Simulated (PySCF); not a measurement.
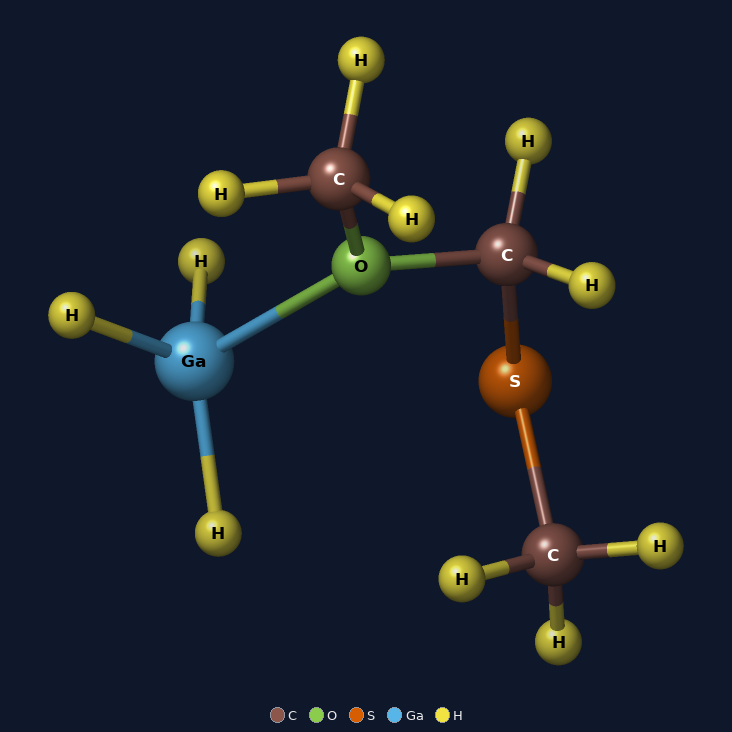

The geometry was computed by an optimisation with GFN2-xTB. No frequency run is at hand to confirm it as a minimum. Properties computed with PBE0/def2-SVPD, gas phase (PySCF 2.14.0). Excitations: vertical, linear response.

### Estimate the HOMO–LUMO gap.

6.63 eV.

### Give the dipole moment at this level.

5.40 D.

### Give the brightest of the 6 lowest singlets at this level.

6.51 eV.

### What is the HOMO energy (Kohn–Sham orbital)?

−6.59 eV.

The geometry is semi-empirical. Around Ga such bond lengths and angles can be off by a tenth of an ångström or more and by several degrees, and values that hang on the shape move with them.

Run time: the TDDFT PBE0/def2-SVPD run behind this (17 atoms in its input) needed 41 s on one thread of Arm Neoverse V1, with a peak memory of 0.9 GiB. The host was shared with other jobs, which can slow a run.
